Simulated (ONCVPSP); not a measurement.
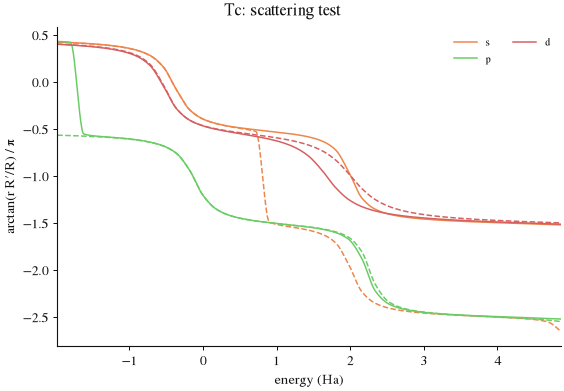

Figure 1. Unwrapped phase arctan(r R′/R) in units of π against energy, all-electron (solid) and pseudo (dashed); the pseudo phase is matched to the all-electron one at the reference energy. Here R(r) is the radial function. A near-vertical step is a level narrower than the spacing of the points behind the curves. Not drawn: f: not judged.

- Ghost states: Going away from the reference energies, the phases part by more than π/2 in: s at about 0.8 Ha (above its reference energy, pseudo phase lower, at the flagged ghost); p at about -1.7 Ha (below its reference energy, pseudo phase lower, at the 4p core level, which only the all-electron atom has). Such a step is either a state that only one of the two atoms has or an ordinary level shifted in energy. The separate test gives: no bound ghost flagged; GHOST(+) flagged for s at 22.7 eV, p at 35.1 eV.
- Range over which the phases agree within 0.05 rad: s: up to about 0.7 Ha; p: between about -1.6 and 1.9 Ha; d: up to about 0.7 Ha.

# Run report: Tc, pseudopotential generation

- system: technetium (Tc, Z = 43), core [Kr], reference valence 4d5 5s2, valence charge 7.
- method: ONCV potential, PBEsol, scalar-relativistic, made with ONCVPSP 4.0.1

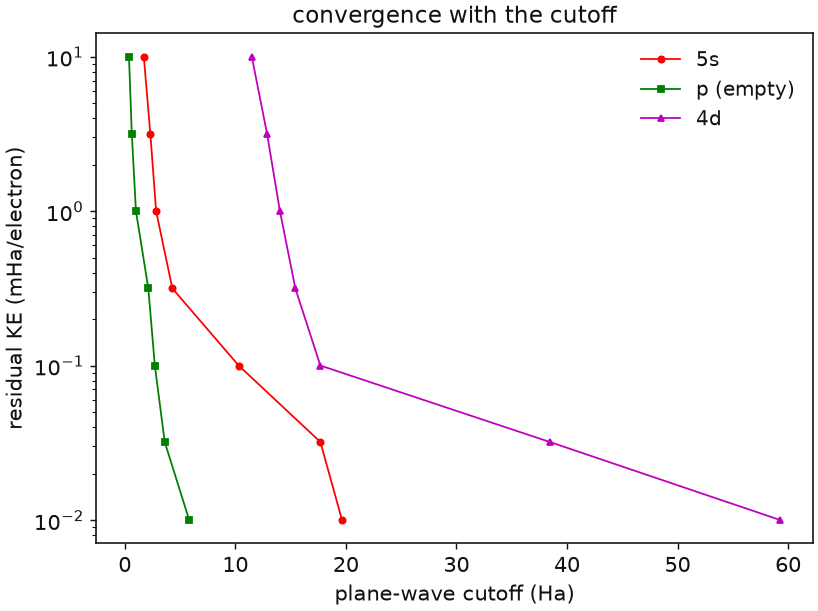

Figure 2. Residual kinetic energy of the pseudo-waves (the first of each channel, and further valence shells) beyond the plane-wave cutoff, as the generator prints it.

- Hardest wave at 1 mHa per electron: 4d, with rc = 2.20 bohr and qcut = 5.7 1/bohr. The optimisation minimises, but can't always remove, the kinetic energy above qcut²/2 = 16.2 Ha, and a larger rc would as a rule soften the wave at some cost in transferability.
- Cutoffs for the occupied states: 14 Ha for 1 mHa and 18 Ha for 0.1 mHa per electron. The first is set by 4d.
- Cutoffs for 1 mHa per electron: 4d: 14 Ha; 5s: 2.8 Ha; p (empty): 1.0 Ha.

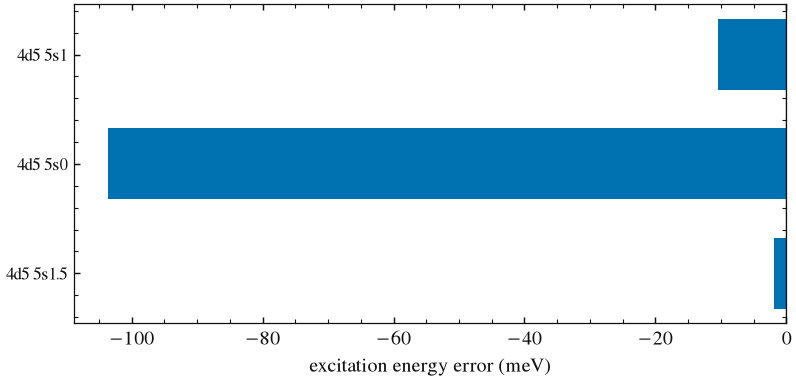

Figure 3. Errors, all-electron minus pseudo, of the energies of valence configurations relative to the unpolarised reference 4d5 5s2. Not all tests gave a result: 1 of 4 tests not solved.

- Worst configuration: 4d5 5s0 (charge +2): the error is -104 meV on an all-electron energy of +23.04 eV relative to the reference, or 0.45 %.
- Errors in meV: 4d5 5s1: -10; 4d5 5s0: -104; 4d5 5s1.5: -1.9.
- Configurations within 10 meV and within 50 meV: 1 and 2 of 3.

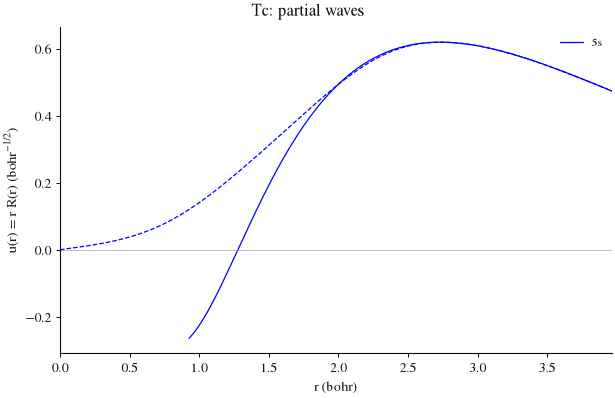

Figure 4. All-electron valence functions (solid) with their pseudo partners (dashed). The innermost oscillations of some all-electron curves aren't drawn. Reference configuration 4d5 5s2.

- Matching radii: 5s at 2.90 bohr. The curves merge smoothly, so the plot gives these only roughly.
- Nodes of the pseudo-waves: 5s has no node.

These pictures come from the run below.

### Input file
```
# ATOM AND REFERENCE CONFIGURATION
# atsym  z   nc   nv     iexc    psfile
  Tc 43.00    8    2  -116133      upf
#
#   n    l    f
    1    0    2.00
    2    0    2.00
    2    1    6.00
    3    0    2.00
    3    1    6.00
    3    2   10.00
    4    0    2.00
    4    1    6.00
    4    2    5.00
    5    0    2.00
#
# PSEUDOPOTENTIAL AND OPTIMIZATION
# lmax
    2
#
#   l,   rc,      ep,       ncon, nbas, qcut
    0    2.90    0.00    4    8    2.50
    1    3.05    0.04    3    7    2.60
    2    2.20    0.00    4    9    5.70
#
# LOCAL POTENTIAL
# lloc, lpopt,  rc(5),   dvloc0
    2    5    2.20    0.00
#
# VANDERBILT-KLEINMAN-BYLANDER PROJECTORs
# l, nproj, debl
    0    2    2.90
    1    2    1.10
    2    0    1.80
#
# MODEL CORE CHARGE
# icmod, fcfact, rcfact
    3    3.50    1.50
#
# LOG DERIVATIVE ANALYSIS
# epsh1, epsh2, depsh
   -2.00    5.00    0.02
#
# OUTPUT GRID
# rlmax, drl
    6.00    0.01
#
# TEST CONFIGURATIONS
# ncnf
    4
# nvcnf
#   n    l    f
    2
    4    2    5.00
    5    0    1.00
#
    2
    4    2    5.00
    5    0    0.00
#
    2
    4    2    4.00
    5    0    0.00
#
    2
    4    2    5.00
    5    0    1.50
#
```

Launched with:
```bash
oncvpsp.x < Tc.dat > Tc.out
```

### Output (extracts)
```
ONCVPSP  (Optimized Norm-Conservinng Vanderbilt PSeudopotential)
scalar-relativistic version 4.0.1

#   n    l    f        energy (Ha)
    1    0    2.00    -7.6644335E+02
    2    0    2.00    -1.0935741E+02
    2    1    6.00    -9.7893094E+01
    3    0    2.00    -1.9039075E+01
    3    1    6.00    -1.5276566E+01
    3    2   10.00    -9.1830819E+00
    4    0    2.00    -2.6943232E+00
    4    1    6.00    -1.6647609E+00
    4    2    5.00    -2.4514191E-01
    5    0    2.00    -1.8674847E-01

Reference configufation results
  iterations    25
  all-electron total energy (Ha)   -4.28334315D+03

Begin loop to  construct optimized pseudo wave functions
and semi-local pseudopoentials for all angular momenta

   Wellstate for l =  0  n =  8
     eigenvalue =   2.7133
     asymptotic potential =   3.2133
     half-point radius =  5.1314

Calculating optimized projector #   1

 for l=   0

    Fraction of norm inside rc  0.426580
    Optimizing pswf for qcut=   2.50 a_B^-1,  ecut=   3.13 Ha
    Residual kinetic energy error=  5.40D-04 Ha

    Energy error per electron        Cutoff
         Ha          eV             Ha
         0.01000     0.27211        1.72
         0.00100     0.02721        2.83
         0.00010     0.00272       10.30
         0.00001     0.00027       19.65

Calculating optimized projector #   2

 for l=   0

    Fraction of norm inside rc  0.177689
    Optimizing pswf for qcut=   2.50 a_B^-1,  ecut=   3.13 Ha
    Residual kinetic energy error=  2.68D-01 Ha

    Energy error per electron        Cutoff
         Ha          eV             Ha
         0.01000     0.27211       14.61
         0.00100     0.02721       26.33
         0.00010     0.00272       30.55
         0.00001     0.00027       39.68

WARNING wellstate: moderately localized bound state found for n= 5 l=  1
WARNING scattering state with energy  0.05000000
WARNING will be used for the first projector

   Wellstate for l =  1  n =  6
     eigenvalue =   0.0500
     asymptotic potential =   0.5500
     half-point radius = 26.5999

   Wellstate for l =  1  n =  7
     eigenvalue =   1.1500
     asymptotic potential =   1.6500
     half-point radius =  6.3218

Calculating optimized projector #   1

 for l=   1

    Fraction of norm inside rc  0.057777
    Optimizing pswf for qcut=   2.61 a_B^-1,  ecut=   3.40 Ha
    Residual kinetic energy error=  2.79D-05 Ha

    Energy error per electron        Cutoff
         Ha          eV             Ha
         0.01000     0.27211        0.38
         0.00100     0.02721        1.01
         0.00010     0.00272        2.72
         0.00001     0.00027        5.83

Calculating optimized projector #   2

 for l=   1

    Fraction of norm inside rc  0.169819
    Optimizing pswf for qcut=   2.61 a_B^-1,  ecut=   3.40 Ha
    Residual kinetic energy error=  3.59D-03 Ha

    Energy error per electron        Cutoff
         Ha          eV             Ha
         0.01000     0.27211        2.89
         0.00100     0.02721        4.17
         0.00010     0.00272       10.64
         0.00001     0.00027       19.14

Calculating optimized projector #   1

 for l=   2

    Fraction of norm inside rc  0.777636
    Optimizing pswf for qcut=   5.70 a_B^-1,  ecut=  16.26 Ha
    Residual kinetic energy error=  1.25D-04 Ha

    Energy error per electron        Cutoff
         Ha          eV             Ha
         0.01000     0.27211       11.49
         0.00100     0.02721       14.03
         0.00010     0.00272       17.69
         0.00001     0.00027       59.27

Construct Vanderbilt / Kleinmman-Bylander projectors

B matrix Hermiticity error, ll=   0
   1   2    8.9100E-05

  Orthonormal projector coefficients  7.3703E+00  1.1829E+00

B matrix Hermiticity error, ll=   1
   1   2    1.6250E-05

  Orthonormal projector coefficients  3.5095E+00  3.0615E-01

Model core correction analysis
  based on d2Exc/dn_idn_j

d2excae - all-electron derivatives

   -1.899341D-02   -9.381125D-03
   -9.378988D-03   -2.598262D-02

d2excps - pseudofunction derivatives with no core correction

   -3.551538D-02   -1.134725D-02
   -1.134537D-02   -2.629313D-02

rms 2nd derivative error    8.378606E-03

rmatch, rhocmatch    1.5722    1.3995

Teter function model core charge with specified parameters

d2excps - pseudofunction derivatives with core correction

   -2.327475D-02   -9.387133D-03
   -9.385125D-03   -2.531519D-02

rms 2nd derivative error    2.166529E-03

Pseudoatom total energy  -11.557786

Diagnostic tests using Vanderbilt-Kleinman-Bylander pseudopotentials
  1 or more projectors used as specified by nproj input data

   l    rcore       rmatch      e in        delta e   norm test  slope test

   0   2.9114242   2.9998213  -0.1867485  -0.0000004   1.0000013   1.0000086
   0   2.9114242   2.9998213   2.7132515   0.0000305   1.0000852   1.0000852

   1   3.0541427   3.1468731   0.0500000   0.0000292   1.0000306   1.0000306
   1   3.0541427   3.1468731   1.1500000  -0.0000138   1.0003712   1.0003712

   2   2.2110490   2.2781813  -0.2451419  -0.0000008   0.9999989   1.0000053

 Testing for bound ghosts
   n   l    E NL Schr. Eq   E Basis Diag.   E Cutoff

   1   0       -0.186749       -0.185730     30.78

   2   1       -0.050666       -0.043166     23.67

 Testing for highly-localized positive-energy ghosts
       l    <radius>/rc     E Basis Diag.   E Cutoff

       0        0.465206        0.835869     30.78  WARNING - GHOST(+)

       1        0.285077        1.291010     23.67  WARNING - GHOST(+)

Test configuration 0

   n   l     f        eae           eps        diff
   1   0  2.0000 -766.44335260
   2   0  2.0000 -109.35741242
   2   1  6.0000  -97.89309351
   3   0  2.0000  -19.03907453
   3   1  6.0000  -15.27656580
   3   2 10.0000   -9.18308185
   4   0  2.0000   -2.69432318
   4   1  6.0000   -1.66476089
   4   2  5.0000   -0.24514191   -0.24514269   -7.87D-07
   5   0  2.0000   -0.18674847   -0.18674891   -4.47D-07

    Total energies and differences
      AE_ref= -4.28334315D+03  AE_tst= -4.28334315D+03  dif=  0.00D+00
      PS_ref= -1.15577863D+01  PS_tst= -1.15577863D+01  dif=  1.78D-15
      PSP excitation error= -1.78D-15

Test configuration 1

   n   l     f        eae           eps        diff
   1   0  2.0000 -766.72302414
   2   0  2.0000 -109.63392565
   2   1  6.0000  -98.16980861
   3   0  2.0000  -19.31625936
   3   1  6.0000  -15.55373531
   3   2 10.0000   -9.46001777
   4   0  2.0000   -2.97282263
   4   1  6.0000   -1.94378563
   4   2  5.0000   -0.51876032   -0.51873289    2.74D-05
   5   0  1.0000   -0.42007012   -0.42109098   -1.02D-03

    Total energies and differences
      AE_ref= -4.28334315D+03  AE_tst= -4.28304194D+03  dif=  3.01D-01
      PS_ref= -1.15577863D+01  PS_tst= -1.12561947D+01  dif=  3.02D-01
      PSP excitation error= -3.82D-04

Test configuration 2

   n   l     f        eae           eps        diff
   1   0  2.0000 -767.04442633
   2   0  2.0000 -109.95079525
   2   1  6.0000  -98.48696843
   3   0  2.0000  -19.63370695
   3   1  6.0000  -15.87115593
   3   2 10.0000   -9.77713789
   4   0  2.0000   -3.29052546
   4   1  6.0000   -2.26147630
   4   2  5.0000   -0.82656679   -0.82991870   -3.35D-03

    Total energies and differences
      AE_ref= -4.28334315D+03  AE_tst= -4.28249655D+03  dif=  8.47D-01
      PS_ref= -1.15577863D+01  PS_tst= -1.07073803D+01  dif=  8.50D-01
      PSP excitation error= -3.81D-03

Test configuration 3

psatom: WARNING lschvkbb convergence error n,l,iter=   1   0  46
ea(ii),et,emin,emax -8.790975E-01 -9.016918E-01 -9.016918E-01 -9.016918E-01
run_config: WARNING for fully non-local PS atom, stg. 1
 WARNING no output for configuration 4

Test configuration 4

   n   l     f        eae           eps        diff
   1   0  2.0000 -766.57739791
   2   0  2.0000 -109.49005273
   2   1  6.0000  -98.02582331
   3   0  2.0000  -19.17205804
   3   1  6.0000  -15.40954302
   3   2 10.0000   -9.31595124
   4   0  2.0000   -2.82806888
   4   1  6.0000   -1.79881155
   4   2  5.0000   -0.37700845   -0.37680230    2.06D-04
   5   0  1.5000   -0.30019113   -0.30043502   -2.44D-04

    Total energies and differences
      AE_ref= -4.28334315D+03  AE_tst= -4.28322174D+03  dif=  1.21D-01
      PS_ref= -1.15577863D+01  PS_tst= -1.14363132D+01  dif=  1.21D-01
      PSP excitation error= -6.89D-05
```

### Summary

- outcome: generated, with a spurious state above the valence levels
- cutoffs needed: 14 Ha and 18 Ha (the cutoffs at which the residual kinetic energy of the hardest occupied pseudo-wave falls to 1 and 0.1 mHa per electron)
- ghost test: no bound ghost flagged; GHOST(+) flagged for s at 22.7 eV, p at 35.1 eV
- configuration tests: 1 of 4 tests not solved
- rms error of d²Exc/dni dnj: 8.38 mHa without and 2.17 mHa with the model core
- largest excitation error among the tests solved: -104 meV (all-electron minus pseudo) for 4d5 5s0
- clearest signs, in the scattering phases, of states that the all-electron atom lacks: s near 0.8 Ha
- range over which the phases arctan(r R′/R) at the test radius agree within 0.05 rad (a looser test near the poles than one of phase shifts): s: up to about 0.7 Ha; p: between about -1.6 and 1.9 Ha; d: up to about 0.7 Ha; f: not judged, local potential alone
- hardware: 1 CPU thread, shared host
- wall time: 3.6 s

### Notes

The scattering phases show an s state near 0.8 Ha, 1.0 Ha above the channel's reference energy, that the all-electron atom lacks; it spoils states at that energy. Warnings of the program, in the generation or the tests: wellstate: moderately localized bound state found for n= 5 l= 1; psatom: WARNING lschvkbb convergence error n,l,iter= 1 0 46.
